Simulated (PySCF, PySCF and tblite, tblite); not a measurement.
**C8H11F3: conformers and averaged spectra**

Which conformers does C8H11F3 (`C=C1CCC(C(F)(F)F)CC1`) populate, and what do their averaged NMR parameters look like?

Computed with tblite 0.8.0 (tight binding) and PySCF 2.14.0 (DFT, with response routines of our own); each step states its level. Atoms count from 0 throughout.

## 1. The starting structure

22 atoms, charge 0, multiplicity 1; geometry from: MMFF94s geometry.

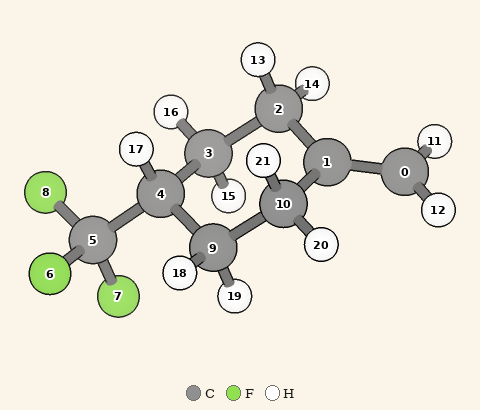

The starting geometry (carbon grey, fluorine green, hydrogen white), atoms numbered.

## 2. GFN2-xTB relaxation, conformer 1

The job: settings as JSON, then the geometry in Å.

```
{"job": {"xc": "GFN2-xTB", "basis": "xTB", "kind": "relax"}, "charge": 0, "multiplicity": 1}
C      2.823600     0.564400    -0.495200
C      1.666000     0.240500     0.113500
C      0.797700     1.252100     0.797800
C     -0.640800     1.176300     0.247700
C     -1.201700    -0.262500     0.356700
C     -2.608500    -0.329300    -0.233900
F     -3.116200    -1.570100    -0.114700
F     -2.615800     0.004400    -1.536100
F     -3.431600     0.512000     0.418500
C     -0.272500    -1.260500    -0.353600
C      1.158400    -1.182400     0.176400
H      3.160800     1.591700    -0.529300
H      3.431000    -0.178200    -0.969900
H      0.792300     1.068700     1.872800
H      1.165600     2.282100     0.649400
H     -0.658700     1.509000    -0.775800
H     -1.277500     1.861100     0.825400
H     -1.262300    -0.543900     1.410000
H     -0.645600    -2.277500    -0.218900
H     -0.257400    -1.061000    -1.432100
H      1.798100    -1.852700    -0.393700
H      1.184600    -1.524700     1.220000
```

Run with:

```console
$ OMP_NUM_THREADS=1 python ens_run.py task.json out
```

The driver reads the study from task.json and runs its stages one after another.

The log of the run:

```text
step      E/eV     max force
  0   -1005.46136    1.562
  1   -1005.49953    1.406
  2   -1005.52217    0.245
  3   -1005.53042    0.233
  4   -1005.53399    0.116
  5   -1005.53534    0.081
  6   -1005.53785    0.145
  7   -1005.53924    0.144
  8   -1005.53997    0.062
  9   -1005.54035    0.048
 10   -1005.54080    0.067
 11   -1005.54133    0.097
 12   -1005.54191    0.082
 13   -1005.54245    0.044
 14   -1005.54298    0.056
 15   -1005.54346    0.057
 16   -1005.54378    0.042
 17   -1005.54397    0.038
 18   -1005.54397    0.038
 19   -1005.54406    0.031
 20   -1005.54437    0.033
 21   -1005.54444    0.037
 22   -1005.54463    0.038
 23   -1005.54479    0.033
 24   -1005.54492    0.030
 25   -1005.54504    0.030
 26   -1005.54517    0.028
 27   -1005.54531    0.029
 28   -1005.54546    0.033
 29   -1005.54561    0.028
 30   -1005.54573    0.022
 31   -1005.54580    0.020
 32   -1005.54587    0.019
 33   -1005.54593    0.018
 34   -1005.54601    0.022
 35   -1005.54608    0.019
 36   -1005.54615    0.016
 37   -1005.54620    0.015
 38   -1005.54623    0.014
 39   -1005.54625    0.012
 40   -1005.54627    0.009
 41   -1005.54629    0.008
 42   -1005.54630    0.006
 43   -1005.54631    0.004
```

Relaxing gained 0.085 eV and moved the atoms by 0.05 Å on average (rms).

GFN2-xTB relaxation, conformer 2:

The job: settings as JSON, then the geometry in Å.

```
{"job": {"xc": "GFN2-xTB", "basis": "xTB", "kind": "relax"}, "charge": 0, "multiplicity": 1}
C      2.860000     0.045000    -0.012600
C      1.522800    -0.021000    -0.229400
C      0.718000     1.166700    -0.626800
C     -0.464500     1.382800     0.322200
C     -1.312800     0.106900     0.554700
C     -2.213000    -0.195300    -0.651000
F     -1.515700    -0.450200    -1.778600
F     -3.023800     0.853100    -0.901100
F     -2.987600    -1.270700    -0.395600
C     -0.424300    -1.090100     0.927600
C      0.749600    -1.305800    -0.037000
H      3.393200     0.974600    -0.140400
H      3.423700    -0.819600     0.300400
H      1.322900     2.080900    -0.649000
H      0.340600     1.032900    -1.650900
H     -1.095800     2.198800    -0.017300
H     -0.065800     1.699600     1.306800
H     -1.982300     0.295400     1.396100
H     -0.021200    -0.916300     1.938400
H     -1.013700    -2.004100     0.987200
H      0.387900    -1.644500    -1.005400
H      1.391600    -2.099500     0.360900
```

The log of the run:

```text
step      E/eV     max force
  0   -1005.36655    2.093
  1   -1005.41404    1.712
  2   -1005.44569    0.274
  3   -1005.45523    0.249
  4   -1005.46025    0.145
  5   -1005.46211    0.097
  6   -1005.46506    0.137
  7   -1005.46639    0.132
  8   -1005.46701    0.058
  9   -1005.46730    0.038
 10   -1005.46730    0.038
 11   -1005.46746    0.035
 12   -1005.46792    0.040
 13   -1005.46806    0.036
 14   -1005.46843    0.074
 15   -1005.46868    0.065
 16   -1005.46886    0.025
 17   -1005.46905    0.036
 18   -1005.46923    0.049
 19   -1005.46935    0.040
 20   -1005.46941    0.017
 21   -1005.46947    0.023
 22   -1005.46954    0.032
 23   -1005.46960    0.034
 24   -1005.46964    0.018
 25   -1005.46967    0.016
 26   -1005.46972    0.031
 27   -1005.46980    0.042
 28   -1005.46990    0.046
 29   -1005.47000    0.029
 30   -1005.47008    0.024
 31   -1005.47016    0.035
 32   -1005.47029    0.056
 33   -1005.47045    0.056
 34   -1005.47061    0.033
 35   -1005.47075    0.030
 36   -1005.47091    0.050
 37   -1005.47110    0.062
 38   -1005.47126    0.047
 39   -1005.47135    0.016
 40   -1005.47139    0.013
 41   -1005.47141    0.018
 42   -1005.47144    0.015
 43   -1005.47146    0.011
 44   -1005.47148    0.012
 45   -1005.47150    0.023
 46   -1005.47153    0.028
 47   -1005.47156    0.023
 48   -1005.47158    0.012
 49   -1005.47160    0.013
 50   -1005.47162    0.019
 51   -1005.47164    0.022
 52   -1005.47166    0.013
 53   -1005.47167    0.006
 54   -1005.47168    0.009
 55   -1005.47169    0.013
 56   -1005.47170    0.010
 57   -1005.47170    0.005
 58   -1005.47171    0.003
```

Relaxing gained 0.105 eV and moved the atoms by 0.06 Å on average (rms).

## 3. GFN2-xTB relaxation, conformer 3

The job: settings as JSON, then the geometry in Å.

```
{"job": {"xc": "GFN2-xTB", "basis": "xTB", "kind": "relax"}, "charge": 0, "multiplicity": 1}
C      2.984500    -0.142900     0.116500
C      1.644700     0.048000     0.014000
C      0.984600     0.282600    -1.301000
C     -0.470200    -0.197000    -1.281900
C     -1.303900     0.508500    -0.183400
C     -2.498900    -0.350600     0.204600
F     -2.105000    -1.498000     0.791800
F     -3.236600    -0.664100    -0.867400
F     -3.291500     0.301900     1.076400
C     -0.467700     0.911600     1.044200
C      0.754300     0.014700     1.239200
H      3.611600    -0.122300    -0.758400
H      3.453100    -0.316200     1.084300
H      0.995300     1.359700    -1.528400
H      1.510600    -0.215800    -2.109400
H     -0.476300    -1.288700    -1.093000
H     -0.934400    -0.041300    -2.250100
H     -1.705900     1.429900    -0.624700
H     -0.119800     1.950400     0.909700
H     -1.070600     0.918300     1.955400
H      0.426800    -1.007500     1.429400
H      1.304800     0.352200     2.131300
```

The log of the run:

```text
step      E/eV     max force
  0   -1005.29465    2.180
  1   -1005.34619    1.619
  2   -1005.37474    0.215
  3   -1005.38243    0.241
  4   -1005.38819    0.132
  5   -1005.39005    0.097
  6   -1005.39299    0.145
  7   -1005.39472    0.158
  8   -1005.39590    0.083
  9   -1005.39656    0.062
 10   -1005.39729    0.067
 11   -1005.39811    0.105
 12   -1005.39893    0.092
 13   -1005.39966    0.054
 14   -1005.40040    0.055
 15   -1005.40120    0.062
 16   -1005.40190    0.063
 17   -1005.40236    0.046
 18   -1005.40268    0.040
 19   -1005.40268    0.040
 20   -1005.40284    0.032
 21   -1005.40330    0.048
 22   -1005.40343    0.028
 23   -1005.40366    0.075
 24   -1005.40389    0.077
 25   -1005.40405    0.043
 26   -1005.40418    0.027
 27   -1005.40430    0.036
 28   -1005.40443    0.049
 29   -1005.40456    0.040
 30   -1005.40467    0.026
 31   -1005.40478    0.027
 32   -1005.40488    0.026
 33   -1005.40497    0.025
 34   -1005.40505    0.022
 35   -1005.40515    0.021
 36   -1005.40526    0.031
 37   -1005.40537    0.029
 38   -1005.40544    0.014
 39   -1005.40547    0.011
 40   -1005.40550    0.013
 41   -1005.40552    0.012
 42   -1005.40554    0.009
 43   -1005.40555    0.009
 44   -1005.40556    0.010
 45   -1005.40557    0.011
 46   -1005.40558    0.007
 47   -1005.40558    0.006
 48   -1005.40559    0.006
 49   -1005.40559    0.009
 50   -1005.40560    0.009
 51   -1005.40560    0.005
 52   -1005.40561    0.006
 53   -1005.40561    0.006
 54   -1005.40562    0.008
 55   -1005.40562    0.007
 56   -1005.40563    0.005
 57   -1005.40564    0.005
 58   -1005.40564    0.006
 59   -1005.40565    0.006
 60   -1005.40566    0.006
 61   -1005.40566    0.007
 62   -1005.40568    0.009
 63   -1005.40569    0.009
 64   -1005.40570    0.007
 65   -1005.40571    0.004
 66   -1005.40571    0.003
```

The energy fell by 0.111 eV, and the atoms moved 0.06 Å (root mean square).

## 4. Shieldings, conformer 1: PBE0/pcSseg-1

The job: settings as JSON, then the geometry in Å.

```
{"job": {"xc": "PBE0", "basis": "pcSseg-1", "kind": "nmr", "pop": true}, "charge": 0, "multiplicity": 1}
C      2.787362     0.566596    -0.504313
C      1.673486     0.236883     0.125737
C      0.788369     1.239842     0.808172
C     -0.628735     1.168770     0.235406
C     -1.170211    -0.256995     0.359217
C     -2.579351    -0.330066    -0.203790
F     -3.110793    -1.559800    -0.093456
F     -2.639520    -0.008701    -1.504910
F     -3.426376     0.499545     0.429546
C     -0.259745    -1.243692    -0.374790
C      1.157073    -1.171376     0.198543
H      3.134896     1.584788    -0.549736
H      3.402835    -0.169454    -0.993090
H      0.751312     1.019155     1.878946
H      1.185611     2.247183     0.682751
H     -0.609232     1.454189    -0.818842
H     -1.282553     1.864158     0.765501
H     -1.244884    -0.535929     1.416530
H     -0.652017    -2.257991    -0.277691
H     -0.235254    -0.986638    -1.436160
H      1.811929    -1.846804    -0.352214
H      1.135385    -1.494278     1.243482
```

The log of the run:

```text
coarse grid: 18768 points
cycle   1  E = -610.0586506866  dE =  1.658e+00  |g| = 9.205e-01  |ddm| = 4.206e+00
cycle   2  E = -609.9366963673  dE =  1.220e-01  |g| = 1.312e+00  |ddm| = 1.243e+00
cycle   3  E = -610.2133389196  dE = -2.766e-01  |g| = 7.537e-02  |ddm| = 7.292e-01
cycle   4  E = -610.2142466445  dE = -9.077e-04  |g| = 4.053e-02  |ddm| = 8.984e-02
cycle   5  E = -610.2146082079  dE = -3.616e-04  |g| = 7.673e-03  |ddm| = 3.777e-02
cycle   6  E = -610.2146199838  dE = -1.178e-05  |g| = 2.834e-03  |ddm| = 8.827e-03
cycle   7  E = -610.2146218753  dE = -1.892e-06  |g| = 6.977e-04  |ddm| = 3.004e-03
final grid: 183568 points
cycle   8  E = -610.3012770031  dE = -8.320e-05  |g| = 1.101e-02  |ddm| = 4.292e-02
cycle   9  E = -610.3012546553  dE =  2.235e-05  |g| = 1.509e-02  |ddm| = 2.319e-02
cycle  10  E = -610.3013058666  dE = -5.121e-05  |g| = 1.987e-03  |ddm| = 1.389e-02
cycle  11  E = -610.3013067564  dE = -8.898e-07  |g| = 4.731e-04  |ddm| = 1.885e-03
cycle  12  E = -610.3013068072  dE = -5.081e-08  |g| = 1.615e-04  |ddm| = 4.630e-04
cycle  13  E = -610.3013068118  dE = -4.638e-09  |g| = 4.181e-05  |ddm| = 1.413e-04
cycle  14  E = -610.3013068122  dE = -3.438e-10  |g| = 7.756e-06  |ddm| = 4.341e-05
converged SCF energy = -610.3013068122

GIAO shielding tensors (ppm)
atom      isotropic    diamagn.    paramagn.     s11        s22        s33       span
  0 C       71.590     249.608    -178.018    -27.330     99.506    142.596    169.926
  1 C       30.929     262.361    -231.432    -93.813     21.184    165.416    259.229
  2 C      149.058     245.176     -96.118    143.057    143.404    160.714     17.656
  3 C      155.747     248.069     -92.321    150.577    155.945    160.719     10.142
  4 C      140.307     250.864    -110.557    131.030    132.637    157.254     26.224
  5 C       49.876     245.547    -195.671     42.751     47.943     58.934     16.184
  6 F      260.679     472.217    -211.539    168.931    265.674    347.431    178.500
  7 F      272.014     475.280    -203.266    186.547    284.263    345.231    158.684
  8 F      260.665     472.149    -211.484    168.915    265.627    347.453    178.538
  9 C      155.741     248.097     -92.357    150.579    155.945    160.698     10.119
 10 C      149.042     245.191     -96.149    143.049    143.394    160.683     17.633
 11 H       26.617      30.177      -3.560     23.428     25.065     31.357      7.928
 12 H       26.619      30.197      -3.578     23.429     25.065     31.362      7.933
 13 H       29.663      29.978      -0.315     26.346     27.730     34.913      8.567
 14 H       29.307      31.266      -1.959     24.812     28.010     35.098     10.285
 15 H       30.288      31.799      -1.512     25.851     30.600     34.412      8.561
 16 H       29.591      30.883      -1.292     23.669     29.741     35.362     11.692
 17 H       29.784      32.127      -2.342     26.888     29.248     33.217      6.329
 18 H       29.589      30.927      -1.338     23.665     29.742     35.361     11.696
 19 H       30.290      31.832      -1.542     25.857     30.601     34.412      8.555
 20 H       29.306      31.301      -1.995     24.812     28.009     35.096     10.284
 21 H       29.663      30.007      -0.345     26.348     27.730     34.911      8.563
```

Wall time 51 s (1 thread of Arm Neoverse V1, shared host); peak memory 1.1 GiB.

This run: HOMO -7.40 eV, LUMO 0.20 eV; dipole 2.25 D.

[end of part 1 of 2]
